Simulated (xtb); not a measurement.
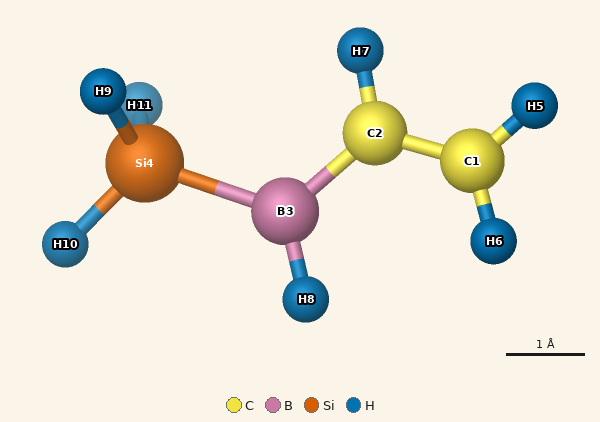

Figure 1. The structure as given in the input (ball-and-stick view, seen at a tilt; atoms are numbered from 1 in the order of the input). Bond lengths as drawn: B–C 1.55 Å, B–H 1.18 Å, B–Si 1.96 Å, C–C 1.34 Å, C–H 1.08 to 1.09 Å and H–Si 1.47 Å.

## Property calculation, with input and output: C₂H₇BSi

C₂H₇BSi, SMILES C=CB[SiH3], computed with GFN1-xTB, GBSA solvent methanol (xtb 6.7.1).

The geometry was optimised with GFN2-xTB.

### The input (start.xyz)
```
11
C2H7BSi
C      0.180702     2.275390    -0.197660
C      0.183433     1.029160     0.282025
B     -0.150589    -0.217896    -0.571013
Si    -0.138594    -2.008934     0.227370
H      0.411935     3.140921     0.406416
H     -0.062106     2.476975    -1.229445
H      0.438556     0.915038     1.332186
H     -0.410706    -0.030375    -1.701858
H      1.167369    -2.368784     0.809355
H     -0.461006    -3.122268    -0.678746
H     -1.093694    -2.146128     1.341970
```

### File .CHRG
```
0
```

### File .UHF
```
0
```

Machine: 1 thread of Intel Xeon (Sapphire Rapids), 128 GiB of memory available, shared host.

Command:
```bash
xtb start.xyz --gbsa methanol --lmo --gfn 1 --json > start.out 2> xtb.err
```

### The program's output
```
* xtb version 6.7.1
   ID    Z sym.   atoms
    1    6 C      1, 2
    2    5 B      3
    3   14 Si     4
    4    1 H      5-11

           -------------------------------------------------
          |                Calculation Setup                |
           -------------------------------------------------

          program call               : xtb start.xyz --gbsa methanol --lmo --gfn 1 --json
          coordinate file            : start.xyz
          omp threads                :                     1

           -------------------------------------------------
          |                 G F N 1 - x T B                 |
           -------------------------------------------------

      * Hamiltonian:
        H0-scaling (s, p, d)           1.850000    2.250000    2.000000
        zeta-weighting                 0.000000
      * Dispersion:
        s8                             2.400000
        a1                             0.630000
        a2                             5.000000
        s9                             0.000000
      * Repulsion:
        kExp                           1.500000
        rExp                           1.000000
      * Coulomb:
        alpha                          2.000000
        third order                    atomic
        anisotropic                    false
      * Halogen bond correction:
        rad-scale                      1.300000
        damping                        0.440000

      * Solvation model:               GBSA
        Solvent                        methanol
        Parameter file                 internal GFN1-xTB/GBSA
        Dielectric constant                3.3600E+01
        Reference state                gsolv [1 M gas/solution]
        Free energy shift                  2.3782E-03 Eh       1.4924E+00 kcal/mol
        Temperature                        2.9815E+02 K
        Density                            7.9200E-01 kg/L
        Solvent mass                       3.2040E+01 g/mol
        Interaction kernel             Still
        Born radius scaling (c1)           1.6509E+00
        Born radii integrator          GBOBC
        Born offset                        7.8003E-02 a0       1.4740E-01 AA
        H-bond correction              true
        Ion screening                  false
        Surface tension                    1.0000E-05 Eh       1.5569E+01 dyn/cm
        Grid points                               230 per atom

          ...................................................
          :                      SETUP                      :
          :.................................................:
          :  # basis functions                  36          :
          :  # atomic orbitals                  35          :
          :  # shells                           23          :
          :  # electrons                        22          :
          :  # halogen bonds                     0          :
          :  max. iterations                   250          :
          :  Hamiltonian                  GFN1-xTB          :
          :  restarted?                      false          :
          :  GBSA solvation                   true          :
          :  PC potential                    false          :
          :  electronic temp.          300.0000000     K    :
          :  accuracy                    1.0000000          :
          :  -> integral cutoff          0.2500000E+02      :
          :  -> integral neglect         0.1000000E-07      :
          :  -> SCF convergence          0.1000000E-05 Eh   :
          :  -> wf. convergence          0.2000000E-04 e    :
          :  Broyden damping             0.4000000          :
          :  net charge                          0          :
          :  unpaired electrons                  0          :
          ...................................................

 iter      E             dE          RMSdq      gap      omega  full diag
   1    -11.3442386 -0.113442E+02  0.751E+00    2.74       0.0  T
   2    -11.3634703 -0.192317E-01  0.446E+00    2.49       1.0  T
   3    -11.3652668 -0.179651E-02  0.643E-01    2.20       1.0  T
   4    -11.3665684 -0.130163E-02  0.117E-01    2.29       1.0  T
   5    -11.3666066 -0.381814E-04  0.102E-02    2.30       2.9  T
   6    -11.3666072 -0.594362E-06  0.500E-03    2.30       6.0  T
   7    -11.3666072 -0.406921E-08  0.264E-03    2.30      11.4  T
   8    -11.3666072 -0.290694E-07  0.244E-04    2.30     123.6  T
   9    -11.3666072 -0.122999E-09  0.827E-05    2.30     364.6  T
  10    -11.3666072 -0.244036E-10  0.241E-05    2.30    1249.4  T

   *** convergence criteria satisfied after 10 iterations ***

         #    Occupation            Energy/Eh            Energy/eV
      -------------------------------------------------------------
         1        2.0000           -0.6522336             -17.7482
       ...           ...                  ...                  ...
         5        2.0000           -0.5368800             -14.6092
         6        2.0000           -0.5138944             -13.9838
         7        2.0000           -0.4757184             -12.9450
         8        2.0000           -0.4755084             -12.9392
         9        2.0000           -0.4658982             -12.6777
        10        2.0000           -0.4591668             -12.4946
        11        2.0000           -0.4254757             -11.5778 (HOMO)
        12                         -0.3408768              -9.2757 (LUMO)
        13                         -0.2356148              -6.4114
        14                         -0.1917021              -5.2165
        15                         -0.1807141              -4.9175
        16                         -0.1601567              -4.3581
       ...                                ...                  ...
        35                          1.3840319              37.6614
      -------------------------------------------------------------
                  HL-Gap            0.0845989 Eh            2.3021 eV
             Fermi-level           -0.3831762 Eh          -10.4268 eV

 localization/xTB-IFF output generation
 averaging CT terms over            1  occ. levels
 averaging CT terms over            1  virt. levels
 dipole moment from electron density (au)
     X       Y       Z
   0.0896   1.2034  -0.1144  total (Debye):    3.081
cpu  time for init local
 initialization of trafo matrix to unity

 converged in     10 iterations, threshold :   0.84782102D-06
 lmo centers(Z=2) and atoms on file <lmocent.coord>
 LMO Fii/eV  ncent    charge center   contributions...
    1 sigma -15.34   1.99   0.63089   5.36648   0.38684    1  C :  0.52    5  H :  0.48
    2 sigma -15.32   1.98   0.03926   4.55185  -1.66005    1  C :  0.52    6  H :  0.48
    3 sigma -15.09   2.00   0.66273   1.78342   1.84245    2  C :  0.51    7  H :  0.49
    4 pi    -14.53   2.14   0.82515   2.90194  -0.09103    2  C :  0.49    1  C :  0.48
    5 pi    -14.53   2.14  -0.19133   2.99488   0.16477    2  C :  0.49    1  C :  0.48
    6 sigma -14.51   2.00   0.07048   0.86784  -0.15782    2  C :  0.56    3  B :  0.43
    7 sigma -14.01   1.98  -1.73707  -3.97729   2.13825   11  H :  0.55    4  Si:  0.46
    8 sigma -14.00   1.98   1.75545  -4.32170   1.31615    9  H :  0.55    4  Si:  0.46
    9 sigma -14.00   1.97  -0.76276  -5.50684  -0.98532   10  H :  0.55    4  Si:  0.46
   10 sigma -13.75   2.07  -0.64102  -0.20289  -2.60961    8  H :  0.54    3  B :  0.44
   11 sigma -13.38   1.97  -0.28013  -1.85240  -0.46339    4  Si:  0.51    3  B :  0.50
 starting deloc pi regularization ...
 thr    2.2000000000000002      # pi deloc LMO           1
 files:
 coordprot.0/xtbscreen.xyz/xtblmoinfo/lmocent.coord
 with protonation site input, xtbdock and
 LMO center info written

 SCC (total)                   0 d,  0 h,  0 min,  0.010 sec
 SCC setup                      ...        0 min,  0.000 sec (  2.771%)
 Dispersion                     ...        0 min,  0.000 sec (  0.292%)
 classical contributions        ...        0 min,  0.000 sec (  0.142%)
 integral evaluation            ...        0 min,  0.002 sec ( 17.817%)
 iterations                     ...        0 min,  0.002 sec ( 20.326%)
 molecular gradient             ...        0 min,  0.003 sec ( 33.813%)
 printout                       ...        0 min,  0.002 sec ( 24.766%)

         :::::::::::::::::::::::::::::::::::::::::::::::::::::
         ::                     SUMMARY                     ::
         :::::::::::::::::::::::::::::::::::::::::::::::::::::
         :: total energy             -11.201567646695 Eh    ::
         :: total w/o Gsasa/hb       -11.198216708156 Eh    ::
         :: gradient norm              0.025054570312 Eh/a0 ::
         :: HOMO-LUMO gap              2.302052686769 eV    ::
         ::.................................................::
         :: SCC energy               -11.366607236669 Eh    ::
         :: -> electrostatic           0.006368533293 Eh    ::
         :: -> Gsolv                  -0.004472213509 Eh    ::
         ::    -> Gelec               -0.001121274970 Eh    ::
         ::    -> Gsasa               -0.005424142290 Eh    ::
         ::    -> Ghb                 -0.000305023035 Eh    ::
         ::    -> Gshift               0.002378226786 Eh    ::
         :: repulsion energy           0.168328002859 Eh    ::
         :: dispersion energy         -0.003288412884 Eh    ::
         :: halogen bond corr.         0.000000000000 Eh    ::
         :: add. restraining           0.000000000000 Eh    ::
         :: total charge              -0.000000000000 e     ::
         :::::::::::::::::::::::::::::::::::::::::::::::::::::

           -------------------------------------------------
          |                Property Printout                |
           -------------------------------------------------

    * Orbital Energies and Occupations

         #    Occupation            Energy/Eh            Energy/eV
      -------------------------------------------------------------
         1        2.0000           -0.6522336             -17.7482
         2        2.0000           -0.6408958             -17.4397
         3        2.0000           -0.6015384             -16.3687
         4        2.0000           -0.5766186             -15.6906
         5        2.0000           -0.5368800             -14.6092
         6        2.0000           -0.5138944             -13.9838
         7        2.0000           -0.4757184             -12.9450
         8        2.0000           -0.4755084             -12.9392
         9        2.0000           -0.4658982             -12.6777
        10        2.0000           -0.4591668             -12.4946
        11        2.0000           -0.4254757             -11.5778 (HOMO)
        12                         -0.3408768              -9.2757 (LUMO)
        13                         -0.2356148              -6.4114
        14                         -0.1917021              -5.2165
        15                         -0.1807141              -4.9175
        16                         -0.1601567              -4.3581
        17                         -0.1164391              -3.1685
        18                         -0.1123328              -3.0567
        19                         -0.0886735              -2.4129
        20                         -0.0668452              -1.8190
        21                         -0.0651112              -1.7718
        22                         -0.0642739              -1.7490
       ...                                ...                  ...
        35                          1.3840319              37.6614
      -------------------------------------------------------------
                  HL-Gap            0.0845989 Eh            2.3021 eV
             Fermi-level           -0.3831762 Eh          -10.4268 eV

  Mulliken/CM5 charges         n(s)   n(p)   n(d)
     1C     0.00292 -0.09445   1.076  2.921  0.000
     2C    -0.09671 -0.08805   1.091  3.006  0.000
     3B     0.11361 -0.09990   1.053  1.834  0.000
     4Si    0.15646 -0.07049   1.342  2.067  0.434
     5H     0.04957  0.10245   0.950  0.000  0.000
     6H     0.04359  0.09856   0.956  0.000  0.000
     7H     0.03535  0.09563   0.965  0.000  0.000
     8H    -0.06817  0.04253   1.068  0.000  0.000
     9H    -0.07818  0.00513   1.078  0.000  0.000
    10H    -0.08047  0.00321   1.080  0.000  0.000
    11H    -0.07796  0.00537   1.078  0.000  0.000

Wiberg/Mayer (AO) data.
largest (>0.10) Wiberg bond orders for each atom

 ---------------------------------------------------------------------------
     #   Z sym  total        # sym  WBO       # sym  WBO       # sym  WBO
 ---------------------------------------------------------------------------
     1   6 C    3.977 --     2 C    1.867     6 H    0.978     5 H    0.977
                             3 B    0.125
     2   6 C    3.978 --     1 C    1.867     3 B    1.074     7 H    0.967
     3   5 B    3.230 --     2 C    1.074     4 Si   1.014     8 H    0.920
                             1 C    0.125
     4  14 Si   3.970 --     3 B    1.014    10 H    0.937     9 H    0.932
                            11 H    0.932
     5   1 H    1.004 --     1 C    0.977
     6   1 H    1.007 --     1 C    0.978
     7   1 H    1.002 --     2 C    0.967
     8   1 H    0.993 --     3 B    0.920
     9   1 H    0.988 --     4 Si   0.932
    10   1 H    0.987 --     4 Si   0.937
    11   1 H    0.988 --     4 Si   0.932
 ---------------------------------------------------------------------------

Topologies differ in total number of bonds
Writing topology from bond orders to xtbtopo.mol

 dipole moment from electron density (au)
     X       Y       Z
   0.0896   1.2034  -0.1144  total (Debye):    3.081

           -------------------------------------------------
          | TOTAL ENERGY              -11.201567646695 Eh   |
          | GRADIENT NORM               0.025054570312 Eh/α |
          | HOMO-LUMO GAP               2.302052686769 eV   |
           -------------------------------------------------

------------------------------------------------------------------------
------------------------------------------------------------------------
 total:
 *  cpu-time:     0 d,  0 h,  0 min,  0.015 sec
 * ratio c/w:     1.000 speedup
 SCF:
 *  cpu-time:     0 d,  0 h,  0 min,  0.010 sec
 * ratio c/w:     1.000 speedup
```

### File xtblmoinfo
```
11
 6        0.3414772902        4.2998639267       -0.3735232658  0.2916464948E-02
 6        0.3466381322        1.9448305384        0.5329500103 -0.9671174250E-01
 5       -0.2845719674       -0.4117637637       -1.0790581836  0.1136113698E+00
14       -0.2619047025       -3.7963350624        0.4296670290  0.1564555295E+00
 1        0.7784443311        5.9354804691        0.7680149327  0.4957015858E-01
 1       -0.1173633307        4.6808043675       -2.3233143353  0.4358828528E-01
 1        0.8287507303        1.7291712136        2.5174666871  0.3535339529E-01
 1       -0.7761218577       -0.0574004310       -3.2160455230 -0.6816792713E-01
 1        2.2060076964       -4.4763530084        1.5294592876 -0.7817975780E-01
 1       -0.8711750818       -5.9002314077       -1.2826440482 -0.8047147377E-01
 1       -2.0667821241       -4.0555941484        2.5359557675 -0.7796430224E-01
   11    1.21215460   -0.34087678   -0.42547566  -11.36660724
 1        0.6308857203        5.3664827347        0.3868433535
 1        0.0392607190        4.5518512726       -1.6600456238
 1        0.6627297401        1.7834247351        1.8424500227
 3        0.8251535296        2.9019367695       -0.0910326764
 3       -0.1913311034        2.9948790073        0.1647674441
 1        0.0704828873        0.8678410649       -0.1578216851
 1       -1.7370669842       -3.9772865772        2.1382470131
 1        1.7554504871       -4.3216958046        1.3161518574
 1       -0.7627641559       -5.5068407059       -0.9853221774
 1       -0.6410151124       -0.2028877735       -2.6096050739
 1       -0.2801294923       -1.8524007797       -0.4633915424
  0.027407  0.049023  0.388341  0.328068  0.011864  0.002088  0.003144  0.087225  0.038097  0.026794
  0.037949
  0.278253  0.029084  0.506821  0.169912  0.000000  0.000000  0.000001  0.000001  0.007869  0.000001
  0.008059
```

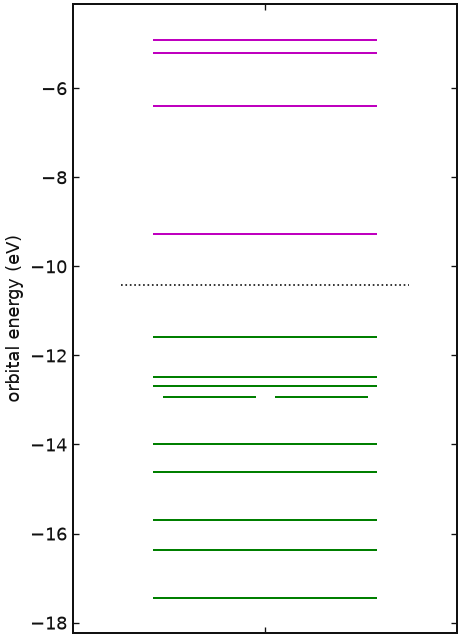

Figure 2. Orbital energies near the frontier; the dotted line parts filled from empty levels, and levels within 0.02 eV of each other stand side by side. Highest filled −11.58 eV, lowest empty −9.28 eV, 2.30 eV apart.

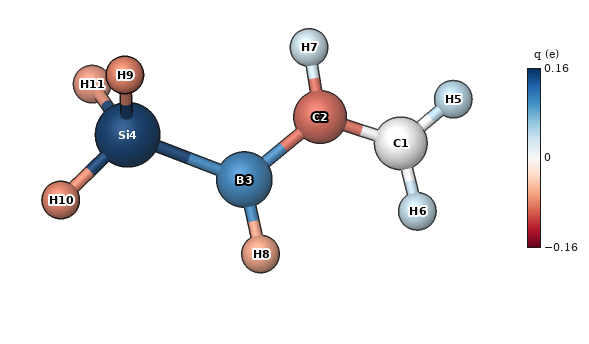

Figure 3. Mulliken charges, as the colour of each atom (ball-and-stick view, seen at a tilt; atoms are numbered from 1 in the order of the input). By element: C −0.10 to 0.00, B +0.11, Si +0.16 and H −0.08 to +0.05 e.

### Key numbers

```tsv
quantity	value
outcome	converged
electrons treated	22
total energy	−11.201568 hartree
dispersion energy	−0.003288 hartree
solvation energy	−0.004472 hartree
basis functions	36
HOMO	−11.58 eV
LUMO	−9.28 eV
dipole moment	3.08 D
peak memory	0.07 GiB
```
